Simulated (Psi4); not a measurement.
## Single-point calculation, with input and output: SiH$_{2}$Cl$_{2}$ (charge +1)

- system: SiH$_{2}$Cl$_{2}$, charge +1, multiplicity 2
- method: wB97X-D/def2-SVPD, UKS (Psi4 1.11)

The geometry was optimised with wB97X-D/def2-SVPD.

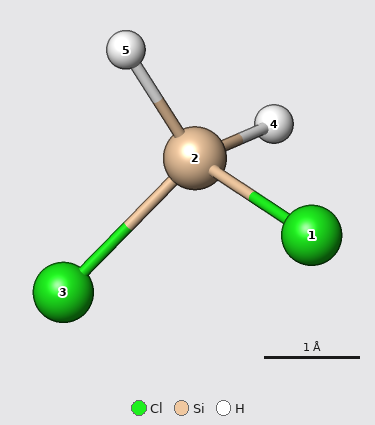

The structure as given in the input (ball-and-stick view, seen at a tilt; atoms are numbered from 1 in the order of the input).

## The input (cl2h2si.in)
```
memory 1.6 GB

molecule molecule1 {
  1 2
  Cl    -1.035714    -0.402575     1.624595
  Si     0.152616    -0.076643    -0.035156
  Cl    -0.812578     1.209833    -1.333815
  H      0.354120    -1.367514    -0.723514
  H      1.406126     0.565245     0.409235
  symmetry c1
}

set globals {
  basis     def2-SVPD
  reference uks
}

energy("wb97x-d")
print_variables()
```

Launch command:
```bash
psi4 -i cl2h2si.in -o cl2h2si.out -n 1
```

## The program's output
```
Psi4 1.11 release

   => Loading Basis Set <=

    Name: DEF2-SVPD
    Role: ORBITAL
    Keyword: BASIS

   => WB97X-D: Empirical Dispersion <=

    Chai and Head-Gordon Dispersion Correction

        s6 =       1.000000

         ---------------------------------------------------------
                                   SCF
                              UKS Reference
                        1 Threads,   1525 MiB Core
         ---------------------------------------------------------

  ==> Geometry <==

    Molecular point group: c1
    Full point group: C1

    Geometry (in Angstrom), charge = 1, multiplicity = 2:

       Center              X                  Y                   Z               Mass
    ------------   -----------------  -----------------  -----------------  -----------------
         CL          -0.449416204090    -0.655512380148     1.535853652171    34.968852682000
         SI           0.738913795910    -0.329580380148    -0.123897347829    27.976926534650
         CL          -0.226280204090     0.956895619852    -1.422556347829    34.968852682000
         H            0.940417795910    -1.620451380148    -0.812255347829     1.007825032230
         H            1.992423795910     0.312307619852     0.320493652171     1.007825032230

  Running in c1 symmetry.

  Rotational constants: A =      0.45630  B =      0.08327  C =      0.07228 [cm^-1]
  Rotational constants: A =  13679.49754  B =   2496.42276  C =   2167.03488 [MHz]
  Nuclear repulsion =  189.824055927743672

  Charge       = 1
  Multiplicity = 2
  Electrons    = 49
  Nalpha       = 25
  Nbeta        = 24

  ==> Algorithm <==

  SCF Algorithm Type is DF.
  DIIS enabled.
  MOM disabled.
  Fractional occupation disabled.
  Guess Type is SAD.
  Energy threshold   = 1.00e-06
  Density threshold  = 1.00e-06
  Integral threshold = 1.00e-12

  ==> Primary Basis <==

  Basis Set: DEF2-SVPD
    Blend: DEF2-SVPD
    Number of shells: 40
    Number of basis functions: 94
    Number of Cartesian functions: 100
    Spherical Harmonics?: true
    Max angular momentum: 2

  ==> DFT Potential <==

   => LibXC <=

    Version 7.1.2

   => Composite Functional: WB97X-D <=

    wB97X-D Hyb-GGA Exchange-Correlation Functional

    Deriv               =              1
    GGA                 =           TRUE
    Meta                =          FALSE

    Exchange Hybrid     =           TRUE
    MP2 Hybrid          =          FALSE

   => Exchange-Correlation Functionals <=

    1.0000   wB97X-D range-separated functional

   => Exact (HF) Exchange <=

    0.7780            HF,LR [omega = 0.2000]
    0.2220               HF

   => LibXC Density Thresholds  <==

    XC_HYB_GGA_XC_WB97X_D:  1.00E-14

   => Molecular Quadrature <=

    Radial Scheme          =       TREUTLER
    Pruning Scheme         =           NONE
    Nuclear Scheme         =       TREUTLER

    Blocking Scheme        =         OCTREE
    BS radius alpha        =              1
    Pruning alpha          =              1
    Radial Points          =             75
    Spherical Points       =            302
    Total Points           =         108611
    Total Blocks           =            876
    Max Points             =            256
    Max Functions          =             92
    Weights Tolerance      =       1.00E-15

   => Loading Basis Set <=

    Name: (DEF2-SVPD AUX)
    Role: JKFIT
    Keyword: DF_BASIS_SCF

  ==> Integral Setup <==

  DFHelper Memory: AOs need 0.085 GiB; user supplied 0.864 GiB.
  SCF_SUBTYPE=INCORE selected. In-core MEM_DF algorithm will be used.
  Using in-core AOs.

  ==> MemDFJK: Density-Fitted J/K Matrices <==

    J tasked:                   Yes
    K tasked:                   Yes
    wK tasked:                  Yes
    Omega:                2.000E-01
    Memory [MiB]:               884
    Algorithm:                 Core
    Schwarz Cutoff:           1E-12
    Mask sparsity (%):       0.9280
    Fitting Condition:        1E-10

   => Auxiliary Basis Set <=

  Basis Set: (DEF2-SVPD AUX)
    Blend: DEF2-UNIVERSAL-JKFIT
    Number of shells: 126
    Number of basis functions: 420
    Number of Cartesian functions: 505
    Spherical Harmonics?: true
    Max angular momentum: 4

  Cached 100.0% of DFT collocation blocks in 0.253 [GiB].

  Minimum eigenvalue in the overlap matrix is 6.2681373565E-04.
  Reciprocal condition number of the overlap matrix is 9.0824114202E-05.
    Using symmetric orthogonalization.

  ==> Pre-Iterations <==

  SCF Guess: Superposition of Atomic Densities via on-the-fly atomic UHF (no occupation information).

   -------------------------
    Irrep   Nso     Nmo
   -------------------------
     A         94      94
   -------------------------
    Total      94      94
   -------------------------

  ==> Iterations <==

                           Total Energy        Delta E     RMS |[F,P]|

   @DF-UKS iter SAD: -1210.58905424307068   -1.21059e+03   0.00000e+00
   @DF-UKS iter   1: -1210.35507397619995    2.33980e-01   2.20064e-03 DIIS/ADIIS
   @DF-UKS iter   2: -1210.37017668144176   -1.51027e-02   1.81019e-03 DIIS/ADIIS
   @DF-UKS iter   3: -1210.38769921514995   -1.75225e-02   2.26450e-04 DIIS/ADIIS
   @DF-UKS iter   4: -1210.38814498567399   -4.45771e-04   5.64520e-05 DIIS
   @DF-UKS iter   5: -1210.38818357641367   -3.85907e-05   2.22937e-05 DIIS
   @DF-UKS iter   6: -1210.38819467890949   -1.11025e-05   1.09110e-05 DIIS
   @DF-UKS iter   7: -1210.38819794524284   -3.26633e-06   3.90503e-06 DIIS
   @DF-UKS iter   8: -1210.38819858803231   -6.42789e-07   2.03707e-06 DIIS
   @DF-UKS iter   9: -1210.38819872813679   -1.40104e-07   5.83470e-07 DIIS
  Energy and wave function converged.

  ==> Post-Iterations <==

   Electrons on quadrature grid:
      Nalpha   =   24.9999903533 ; deviation = -9.647e-06
      Nbeta    =   23.9999937588 ; deviation = -6.241e-06
      Ntotal   =   48.9999841121 ; deviation = -1.589e-05

   @Spin Contamination Metric:   6.773698867E-03
   @S^2 Expected:                7.500000000E-01
   @S^2 Observed:                7.567736989E-01
   @S   Expected:                5.000000000E-01
   @S   Observed:                5.000000000E-01

    Orbital Energies [Eh]
    ---------------------

    Alpha Occupied:

       1A   -101.957819     2A   -101.957812     3A    -66.597045
       4A     -9.860475     5A     -9.860471     6A     -7.611841
       7A     -7.611839     8A     -7.610549     9A     -7.610539
      10A     -7.603790    11A     -7.603774    12A     -5.722903
      13A     -4.072498    14A     -4.070836    15A     -4.069226
      16A     -1.200773    17A     -1.177671    18A     -0.896277
      19A     -0.754556    20A     -0.741195    21A     -0.739485
      22A     -0.680172    23A     -0.668040    24A     -0.661801
      25A     -0.649950

    Alpha Virtual:

      26A     -0.163493    27A     -0.154001    28A     -0.120815
      29A     -0.100427    30A     -0.062842    31A     -0.035818
      32A     -0.027685    33A     -0.019276    34A     -0.013539
      35A     -0.005521    36A      0.010549    37A      0.013064
      38A      0.020251    39A      0.033788    40A      0.051509
      41A      0.055292    42A      0.072843    43A      0.073055
      44A      0.089412    45A      0.147452    46A      0.154735
      47A      0.156269    48A      0.165636    49A      0.182233
      50A      0.195485    51A      0.201210    52A      0.212008
      53A      0.217207    54A      0.237601    55A      0.249969
      56A      0.266692    57A      0.285332    58A      0.288178
      59A      0.321655    60A      0.357232    61A      0.467478
      62A      0.481435    63A      0.485705    64A      0.492926
      65A      0.502530    66A      0.563861    67A      0.575596
      68A      0.595199    69A      0.717472    70A      0.721315
      71A      0.758801    72A      0.820544    73A      0.824819
      74A      0.826074    75A      0.828564    76A      0.832992
      77A      0.841025    78A      0.858541    79A      0.898535
      80A      0.902230    81A      0.965642    82A      0.971800
      83A      1.033583    84A      1.049768    85A      1.077667
      86A      1.096556    87A      1.307501    88A      1.378493
      89A      1.480126    90A      1.586006    91A      1.587684
      92A      1.658334    93A      1.914956    94A      2.089263

    Beta Occupied:

       1A   -101.955457     2A   -101.955450     3A    -66.597142
       4A     -9.857836     5A     -9.857827     6A     -7.608872
       7A     -7.608862     8A     -7.603355     9A     -7.603354
      10A     -7.601994    11A     -7.601978    12A     -5.723068
      13A     -4.072690    14A     -4.071124    15A     -4.068652
      16A     -1.185663    17A     -1.161356    18A     -0.878172
      19A     -0.735055    20A     -0.726994    21A     -0.715196
      22A     -0.658474    23A     -0.644183    24A     -0.622858

    Beta Virtual:

      25A     -0.446927    26A     -0.162018    27A     -0.152600
      28A     -0.114848    29A     -0.091863    30A     -0.058314
      31A     -0.034928    32A     -0.024323    33A     -0.013663
      34A     -0.013388    35A     -0.005261    36A      0.013463
      37A      0.014752    38A      0.020993    39A      0.035963
      40A      0.056843    41A      0.058608    42A      0.077861
      43A      0.078263    44A      0.090052    45A      0.153176
      46A      0.157397    47A      0.159538    48A      0.166492
      49A      0.185527    50A      0.197408    51A      0.205235
      52A      0.214990    53A      0.218488    54A      0.242793
      55A      0.250992    56A      0.268563    57A      0.289023
      58A      0.291003    59A      0.323594    60A      0.358690
      61A      0.470986    62A      0.485322    63A      0.486086
      64A      0.493885    65A      0.503562    66A      0.564255
      67A      0.581656    68A      0.598124    69A      0.723468
      70A      0.727836    71A      0.776483    72A      0.832637
      73A      0.837765    74A      0.838197    75A      0.839303
      76A      0.847236    77A      0.847492    78A      0.871216
      79A      0.906782    80A      0.916228    81A      0.969382
      82A      0.979150    83A      1.037661    84A      1.065447
      85A      1.092393    86A      1.100623    87A      1.313950
      88A      1.384100    89A      1.503737    90A      1.607031
      91A      1.610667    92A      1.680552    93A      1.932313
      94A      2.106485

    Final Occupation by Irrep:
              A
    DOCC [    24 ]
    SOCC [     1 ]
    NA   [    25 ]
    NB   [    24 ]

  @DF-UKS Final Energy: -1210.38819872813679

   => Energetics <=

    Nuclear Repulsion Energy =            189.8240559277436716
    One-Electron Energy =               -2038.2390076933479577
    Two-Electron Energy =                 694.8117669377895709
    DFT Exchange-Correlation Energy =     -56.7838330537054716
    Empirical Dispersion Energy =          -0.0011808466167338
    VV10 Nonlocal Energy =                  0.0000000000000000
    Total Energy =                      -1210.3881987281367856

  UHF NO Occupations:
  HONO-2 :   23  A 1.9990739
  HONO-1 :   24  A 1.9985777
  HONO-0 :   25  A 1.0000000
  LUNO+0 :   26  A 0.0014223
  LUNO+1 :   27  A 0.0009261
  LUNO+2 :   28  A 0.0007750
  LUNO+3 :   29  A 0.0001081

Computation Completed

Properties will be evaluated at   0.000000,   0.000000,   0.000000 [a0]

Properties computed using the SCF density matrix

 Multipole Moments:

 ------------------------------------------------------------------------------------
     Multipole            Electronic (a.u.)      Nuclear  (a.u.)        Total (a.u.)
 ------------------------------------------------------------------------------------

 L = 1.  Multiply by 2.5417464519 to convert [e a0] to [Debye]
 Dipole X            :         -2.3762606            3.3841136            1.0078530
 Dipole Y            :          1.0598935           -1.5094263           -0.4495328
 Dipole Z            :          0.3984331           -0.5674288           -0.1689957
 Magnitude           :                                                    1.1164260

 ------------------------------------------------------------------------------------

	total time  =          5 seconds =       0.08 minutes

  Variable Map:
  ----------------------------------------------------------------------------
  "CURRENT ENERGY"                       =>   -1210.388198728137
  "CURRENT REFERENCE ENERGY"             =>   -1210.388198728137
  "DD SOLVATION ENERGY"                  =>       0.000000000000
  "DFT FUNCTIONAL TOTAL ENERGY"          =>   -1210.387017881520
  "DFT TOTAL ENERGY"                     =>   -1210.388198728137
  "DFT VV10 ENERGY"                      =>       0.000000000000
  "DFT XC ENERGY"                        =>     -56.783833053705
  "DISPERSION CORRECTION ENERGY"         =>      -0.001180846617
  "GRID ELECTRONS ALPHA"                 =>      24.999990353272
  "GRID ELECTRONS BETA"                  =>      23.999993758793
  "GRID ELECTRONS TOTAL"                 =>      48.999984112065
  "NUCLEAR REPULSION ENERGY"             =>     189.824055927744
  "ONE-ELECTRON ENERGY"                  =>   -2038.239007693348
  "PCM POLARIZATION ENERGY"              =>       0.000000000000
  "PE ENERGY"                            =>       0.000000000000
  "SCF ITERATION ENERGY"                 =>   -1210.388198728137
  "SCF ITERATIONS"                       =>       9.000000000000
  "SCF TOTAL ENERGY"                     =>   -1210.388198728137
  "TWO-ELECTRON ENERGY"                  =>     694.811766937790
  "WB97X-D DISPERSION CORRECTION ENERGY" =>      -0.001180846617
  "XC GRID RADIAL POINTS"                =>      75.000000000000
  "XC GRID SPHERICAL POINTS"             =>     302.000000000000
  "XC GRID TOTAL POINTS"                 =>  108611.000000000000

  Array Variable Map:
  ----------------------------------------------------------------------------
  "CURRENT DIPOLE"                       =>       1.007853015942 ... -0.168995723013 1 by 3
  "SCF DIPOLE"                           =>       1.007853015942 ... -0.168995723013 1 by 3
  "SCF TOTAL ENERGIES"                   =>   -1210.589054243071 ... -1210.388198728137 1 by 10

    Psi4 run time: 0:00:05.07
```

## Summary

- outcome: converged
- total energy: −1210.388199 hartree
- dispersion energy: −0.001181 hartree
- basis functions: 94
- ⟨S²⟩: 0.757
- hardware: 1 thread of Intel Xeon (Granite Rapids), 64 GiB of memory available, shared host
- wall time: 6 s
- peak memory: 0.55 GiB
